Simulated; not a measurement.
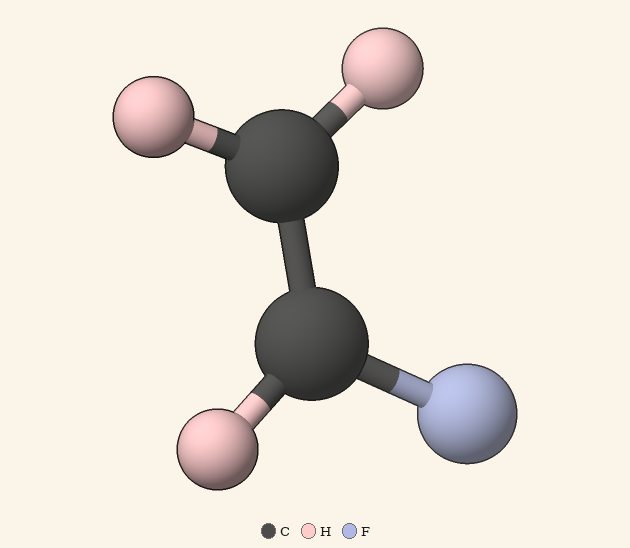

Ball-and-stick drawing of a structure.

The geometry was computed by an optimisation with PBE0-D4/def2-TZVP.

Description:

The molecule is C₂H₃F. This geometry has Cs symmetry. All atoms lie on one plane. Coordination: 2 C trigonal planar.

Timing: the PBE0-D4/def2-TZVP relaxation behind this (6 atoms in its input) took 3.6 s of wall time on 4 threads (processor not recorded). The program was a development build.
